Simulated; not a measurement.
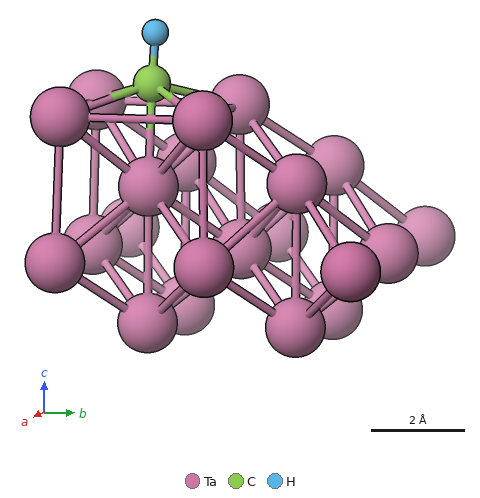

Starting frame of a dynamics run of CH on Ta(100) (18 atoms in the cell). The picture is a ball-and-stick view of the simulation cell, with the vacuum cut short, seen slightly off an axis. Bonds to atoms that aren't drawn are left out.

The calculation used DFT PBEsol, scalar-relativistic, plane waves, PAW.

Input
```yaml
accuracy: low
crystal:
  lattice:
    - [6.62, 0.0, 0.0]
    - [0.0, 6.62, 0.0]
    - [0.0, 0.0, 17.965]
  atoms:
    - { symbol: Ta, position: [0.25, 0.25, 0.0556638] }
    - { symbol: Ta, position: [0.75, 0.25, 0.0556638] }
    - { symbol: Ta, position: [0.25, 0.75, 0.0556638] }
    - { symbol: Ta, position: [0.75, 0.75, 0.0556638] }
    - { symbol: Ta, position: [-0.00327538, -0.0010713, 0.13674732] }
    - { symbol: Ta, position: [0.49304669, -0.00073664, 0.13724639] }
    - { symbol: Ta, position: [-0.00329065, 0.50253187, 0.13652964] }
    - { symbol: Ta, position: [0.49288712, 0.50266488, 0.13742096] }
    - { symbol: Ta, position: [0.23774069, 0.25185214, 0.2295974] }
    - { symbol: Ta, position: [0.74295275, 0.25133627, 0.22156367] }
    - { symbol: Ta, position: [0.23758908, 0.7518001, 0.23049416] }
    - { symbol: Ta, position: [0.7391804, 0.7519125, 0.22996609] }
    - { symbol: Ta, position: [-0.02689514, 0.01094894, 0.31367461] }
    - { symbol: Ta, position: [0.49002937, 0.01238899, 0.31329355] }
    - { symbol: Ta, position: [-0.0315679, 0.49112717, 0.31389001] }
    - { symbol: Ta, position: [0.48839426, 0.49509019, 0.3128091] }
    - { symbol: C, position: [0.71666302, 0.25664664, 0.34553982] }
    - { symbol: H, position: [0.72182448, 0.26934078, 0.40804428] }
basis:
  ecutwfc: 420.0
kpoints:
  mp_grid: { grid: [3, 3, 1] }
hamiltonian:
  xc: pbesol
scf:
  occupations: { method: fermi_dirac, width: 0.05 }
  lower_state_search: "off"
md:
  timestep: 0.5
  n_steps: 160
  ensemble: nvt_langevin
  temperature: 900.0
  initial_velocities: maxwell_boltzmann
  seed: 890735
  friction: 0.05
  constraints: [{ sites: [0, 1, 2, 3] }]
```

Command:
```bash
dft run input.yaml --threads 4 --pin off --max-ram 10240MiB --backend cpu --events-out ev --progress --plain --runs-dir out
```

Predict how the run goes.

Answer. Over the second half the temperature averages 575 K (spread ±163 K). That is still far from the set 900 K: the thermostat hasn't settled it within this run. The temperature is still falling (1067 K in the second quarter, 469 K in the last), so the run isn't equilibrated. The potential energy still changes at the end, so equilibrium isn't shown. The potential energy in the second half lies on average 68.0 meV per atom above the first frame. Root-mean-square distances from the starting positions over the second half, with the common drift of all atoms taken out: H 0.62 Å, C 0.38 Å, Ta 0.14 Å. The run lasts only 80 fs, too short to tell vibration from diffusion.

Along the run (each row but the first and the last is the mean over the interval that it begins):

```
time (fs)  potential energy (meV/atom)  T (K)
      0.0                          0.0    900
     10.0                         14.6    904
     20.0                         28.9   1105
     30.0                         44.0   1029
     40.0                         57.3    817
     50.0                         62.6    551
     60.0                         72.2    515
     70.0                         79.2    418
     80.0                         78.5    594
```

The paths of the atoms:

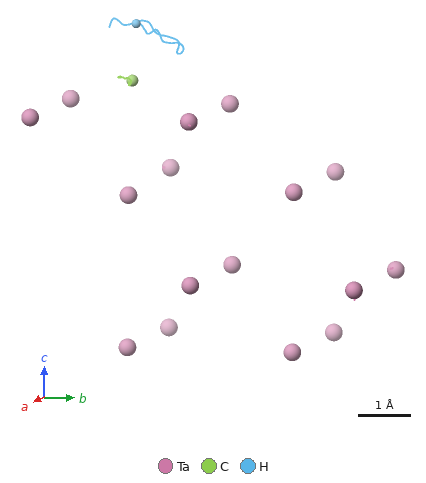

Limits of the set-up: the program's low-accuracy preset was used; the periodic images lie only 6.6 Å apart, so the values are limited by the cell's size.

Time and hardware: the PBEsol dynamics run behind this (18 atoms in its input) took 22 min on 4 threads of AMD EPYC 7B13 (Zen 3), with a peak memory of 2.4 GiB. The host was shared, so the time is rough. The program was a development build.
